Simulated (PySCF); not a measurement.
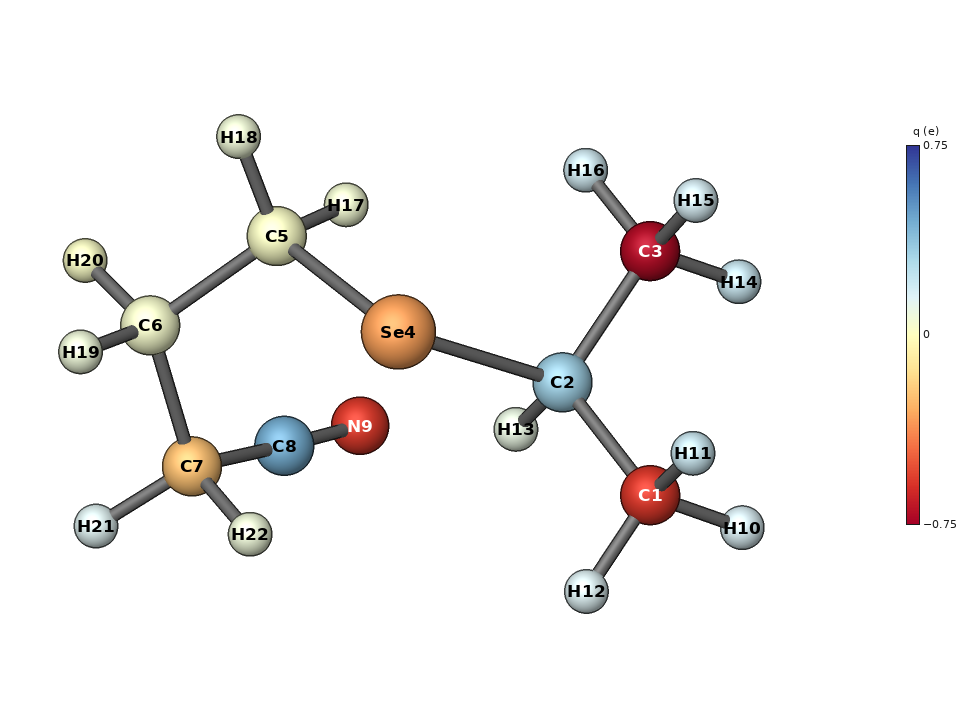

Atoms are coloured by their ESP-fitted charges. Computed geometry: PBE0-D3(BJ)/def2-SVP optimisation. No frequency run is at hand to confirm it as a minimum. Properties computed with PBE0/pcSseg-1 in dichloromethane (IEF-PCM) (PySCF 2.14.0).

**Which atom carries the highest charge (most positive or least negative)?**

C8 (0.44 e).

**And the lowest?**

C3 (−0.71 e).

Give the ESP-fitted charges atom by atom.

```json
{"atom": "C1", "value (e)": "−0.58"}
{"atom": "C2", "value (e)": "0.33"}
{"atom": "C3", "value (e)": "−0.71"}
{"atom": "Se4", "value (e)": "−0.33"}
{"atom": "C5", "value (e)": "0.02"}
{"atom": "C6", "value (e)": "0.04"}
{"atom": "C7", "value (e)": "−0.24"}
{"atom": "C8", "value (e)": "0.44"}
{"atom": "N9", "value (e)": "−0.57"}
{"atom": "H10", "value (e)": "0.16"}
{"atom": "H11", "value (e)": "0.20"}
{"atom": "H12", "value (e)": "0.14"}
{"atom": "H13", "value (e)": "0.10"}
{"atom": "H14", "value (e)": "0.21"}
{"atom": "H15", "value (e)": "0.17"}
{"atom": "H16", "value (e)": "0.18"}
{"atom": "H17", "value (e)": "0.06"}
{"atom": "H18", "value (e)": "0.06"}
{"atom": "H19", "value (e)": "0.07"}
{"atom": "H20", "value (e)": "0.02"}
{"atom": "H21", "value (e)": "0.14"}
{"atom": "H22", "value (e)": "0.07"}
```

The PBE0/pcSseg-1 NMR shielding run behind this (22 atoms in its input) took 88 s on one thread (processor not recorded).
